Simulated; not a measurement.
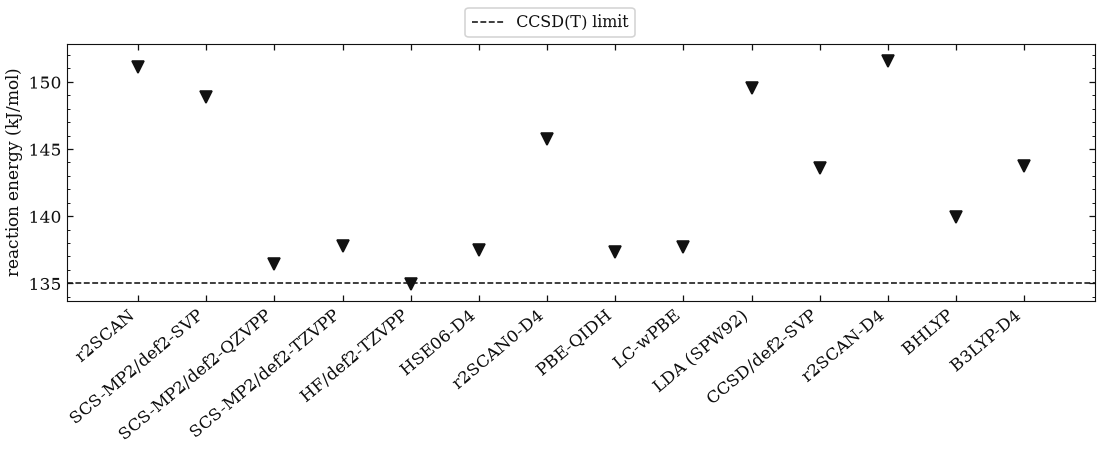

Electronic reaction energy of AlBH₂OF₂ (O[B](F)[AlH][F]) + H₂ ([H][H]) → AlBH₃OF (O[BH][AlH][F]) + HF (F) (SMILES in brackets) at several levels (functionals in def2-TZVPP unless a basis is named), isolated molecules at PBE0-D4 triple-zeta geometries, minima by their frequencies, no zero-point or thermal terms. The line is frozen-core CCSD(T) at the basis limit (MP2 extrapolated from triple and quadruple zeta, plus CCSD(T) less MP2 in a smaller set). PBE-QIDH holds a correlation term that converges slowly with the basis, so part of the distance to the limit is basis error. No dispersion term is added to r2SCAN, PBE-QIDH, LC-wPBE and BHLYP. The distance of SCS-MP2/def2-SVP, SCS-MP2/def2-QZVPP, SCS-MP2/def2-TZVPP and CCSD/def2-SVP to the limit includes basis error.

> What range do the values span, the line included?

From 135.0 kJ/mol (HF/def2-TZVPP) to 151.5 kJ/mol (r2SCAN-D4).

> Give the values.

```tsv
level	kJ/mol	less CCSD(T) limit
r2SCAN	151.1	16.1
SCS-MP2/def2-SVP	148.9	13.8
SCS-MP2/def2-QZVPP	136.5	1.4
SCS-MP2/def2-TZVPP	137.8	2.7
HF/def2-TZVPP	135.0	−0.1
HSE06-D4	137.5	2.4
r2SCAN0-D4	145.7	10.7
PBE-QIDH	137.3	2.3
LC-wPBE	137.7	2.7
LDA (SPW92)	149.5	14.5
CCSD/def2-SVP	143.6	8.5
r2SCAN-D4	151.5	16.5
BHLYP	139.9	4.9
B3LYP-D4	143.7	8.7
CCSD(T) limit	135.0	0.0
```

Caveats: one conformer of each flexible molecule.
